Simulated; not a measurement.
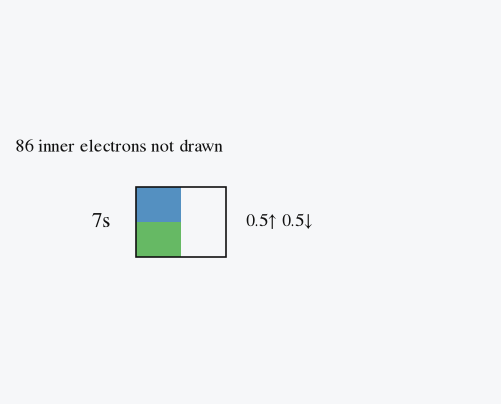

Figure 1. The outer shells as the input fills them: a box for each of the 2l + 1 orbitals, shaded by the share of the shell that is filled, up spin in the upper half and down spin in the lower, with the electron count at the right.

# Atomic calculation, with input and output: Fr

Atomic francium (Fr) in the configuration [Rn] 7s1 (both spins equally filled). Computed at this level: non-relativistic Kohn-Sham, r2SCAN, spin-polarised, spherical densities, point nucleus (the in-house radial solver).

Summary:

| quantity | value |
| --- | --- |
| outcome | converged |
| total energy | −22480.3280 hartree |
| kinetic energy | 22475.4947 hartree |
| electron–nucleus energy | −53392.7229 hartree |
| Hartree energy | 8835.7662 hartree |
| exchange–correlation energy | −398.866030 hartree |
| radius at density 0.001 e/bohr³ | 4.73 bohr |
| SCF iterations | 13 |
| hardware | 1 CPU thread, shared host |

Notes:

Relativity is left out, which matters for an atom this heavy.

Input file:
```
Z 87
configuration [Rn] 7s0.5 7s0.5
relativity non-relativistic
functional r2scan,r2scan
spin polarised
nucleus point
```

Energies in input and log are in hartree, lengths in bohr.

Output:
```
1s      1   1.0000       -3288.80786848
2s      1   1.0000        -563.71945173
2p      1   3.0000        -543.95618698
3s      1   1.0000        -138.83368160
3p      1   3.0000        -129.31919395
3d      1   5.0000        -111.58056985
4s      1   1.0000         -33.38993168
4p      1   3.0000         -29.07126988
4d      1   5.0000         -21.07386966
4f      1   7.0000         -10.14417611
5s      1   1.0000          -6.67248503
5p      1   3.0000          -5.09625993
5d      1   5.0000          -2.41523647
6s      1   1.0000          -0.86966009
6p      1   3.0000          -0.48414965
7s      1   0.5000          -0.07017088
1s      2   1.0000       -3288.80786848
2s      2   1.0000        -563.71945173
2p      2   3.0000        -543.95618698
3s      2   1.0000        -138.83368160
3p      2   3.0000        -129.31919395
3d      2   5.0000        -111.58056985
4s      2   1.0000         -33.38993168
4p      2   3.0000         -29.07126988
4d      2   5.0000         -21.07386966
4f      2   7.0000         -10.14417611
5s      2   1.0000          -6.67248503
5p      2   3.0000          -5.09625993
5d      2   5.0000          -2.41523647
6s      2   1.0000          -0.86966009
6p      2   3.0000          -0.48414965
7s      2   0.5000          -0.07017088
Etot -22480.327994789233
Ekin 22475.494731976356
Encl -53392.72292675054
Eh 8835.766229910558
Exc -398.8660299256072
err 4.265426457269196e-06
it 13
```

Orbitals:

```
orbital  occupation  energy (eV)  ⟨r⟩ (bohr)  outer maximum (bohr)
  1s up           1     −89493.0     0.01739                0.0115
1s down           1     −89493.0     0.01739                0.0115
  2s up           1     −15339.6     0.07294                0.0625
2s down           1     −15339.6     0.07294                0.0625
  2p up           3     −14801.8     0.06157                0.0485
2p down           3     −14801.8     0.06157                0.0485
  3s up           1      −3777.9      0.1824                 0.170
3s down           1      −3777.9      0.1824                 0.170
  3p up           3      −3519.0      0.1733                 0.159
3p down           3      −3519.0      0.1733                 0.159
3d down           5      −3036.3      0.1507                 0.125
  3d up           5      −3036.3      0.1507                 0.125
4s down           1     −908.586      0.3933                 0.373
  4s up           1     −908.586      0.3933                 0.373
4p down           3     −791.070      0.3943                 0.370
  4p up           3     −791.070      0.3943                 0.370
  4d up           5     −573.449      0.3943                 0.360
4d down           5     −573.449      0.3943                 0.360
4f down           7     −276.037      0.3898                 0.311
  4f up           7     −276.037      0.3898                 0.311
  5s up           1     −181.568      0.8406                 0.788
5s down           1     −181.568      0.8406                 0.788
5p down           3     −138.676      0.8858                 0.819
  5p up           3     −138.676      0.8858                 0.819
5d down           5      −65.722       1.022                 0.903
  5d up           5      −65.722       1.022                 0.903
6s down           1      −23.665       1.996                  1.79
  6s up           1      −23.665       1.996                  1.79
6p down           3      −13.174       2.305                  2.00
  6p up           3      −13.174       2.305                  2.00
7s down         0.5       −1.909       6.465                  5.59
  7s up         0.5       −1.909       6.465                  5.59
```

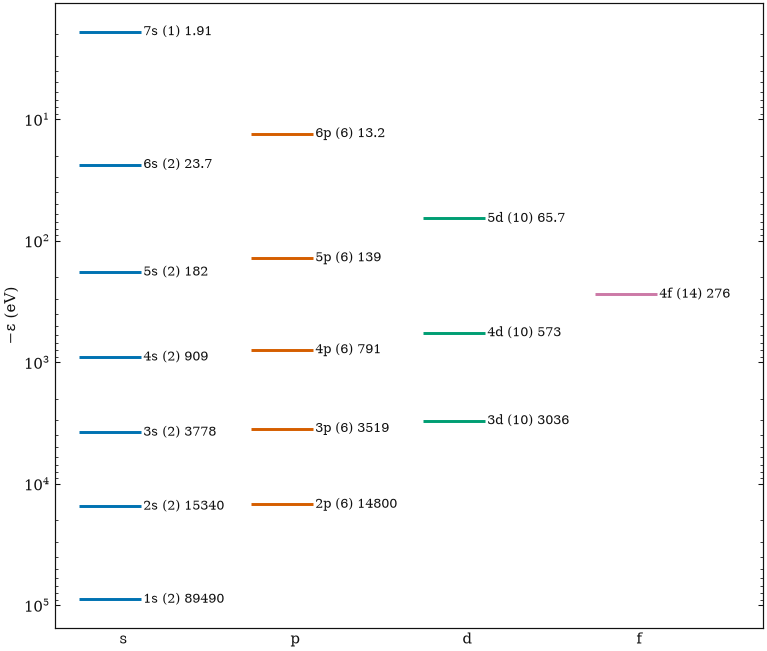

Figure 2. All occupied levels, on a logarithmic scale of binding energy, are drawn (occupations in brackets). The highest occupied level is 7s at −1.91 eV. The highest 5 occupied levels, from the top down, are 7s (−1.91 eV), 6p (−13.2 eV), 6s (−23.7 eV), 5d (−65.7 eV), 5p (−138.7 eV).

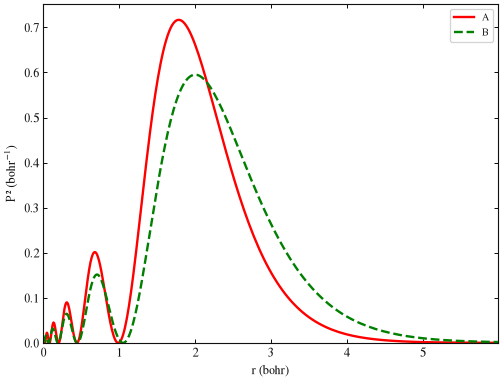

Figure 3. The radial probability densities P² of 6s and 6p. A is 6s; B is 6p. 6s: outer maximum at 1.79 bohr, ⟨r⟩ = 2.00 bohr, 5 nodes, eigenvalue −23.7 eV; 6p: outer maximum at 2.00 bohr, ⟨r⟩ = 2.31 bohr, 4 nodes, eigenvalue −13.2 eV. The innermost lobes are too small to be seen at this scale.

The run behind this took 0.22 s of wall time on one thread (processor not recorded).
